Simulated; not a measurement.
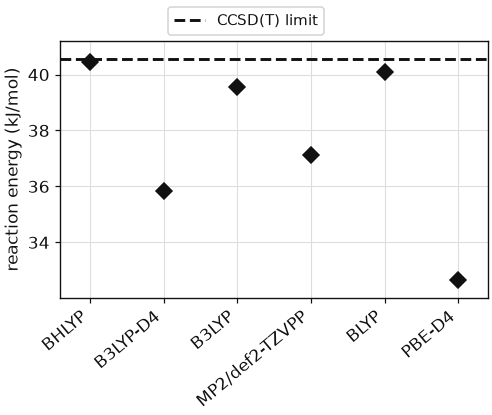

Electronic reaction energy of CH₅FGeO ([CH3][GeH]([OH])[F]) + InGeH₃ClF ([F][In]([Cl])[GeH3]) → CH₄ClFGeO ([CH3][Ge]([OH])([F])[Cl]) + InGeH₄F ([F][InH][GeH3]) (SMILES in brackets) at several levels (functionals in def2-TZVPP unless a basis is named), isolated molecules at PBE0-D4 triple-zeta geometries, minima by their frequencies, no zero-point or thermal terms. The line is frozen-core CCSD(T) at the basis limit (MP2 extrapolated from triple and quadruple zeta, plus CCSD(T) less MP2 in a smaller set). No dispersion term is added to BHLYP, B3LYP and BLYP. The distance of MP2/def2-TZVPP to the limit includes basis error. Core potentials past Kr. The limit lies 5.9 kJ/mol from CCSD(T)/def2-TZVPP, so the line itself is uncertain by a part of that.

Q: What range do the values span, the line included?

A: From 32.7 kJ/mol (PBE-D4) to 40.6 kJ/mol (CCSD(T) limit).

Q: Give the values.

A:
```csv
level,kJ/mol,less CCSD(T) limit
BHLYP,40.4,−0.1
B3LYP-D4,35.8,−4.7
B3LYP,39.6,−1.0
MP2/def2-TZVPP,37.1,−3.4
BLYP,40.1,−0.5
PBE-D4,32.7,−7.9
CCSD(T) limit,40.6,0.0
```

Note: no scalar relativity up to krypton; outer-core shells are correlated without core-valence functions, which makes the correlated values less sure; spin-orbit coupling is left out, and with In it can shift these values.
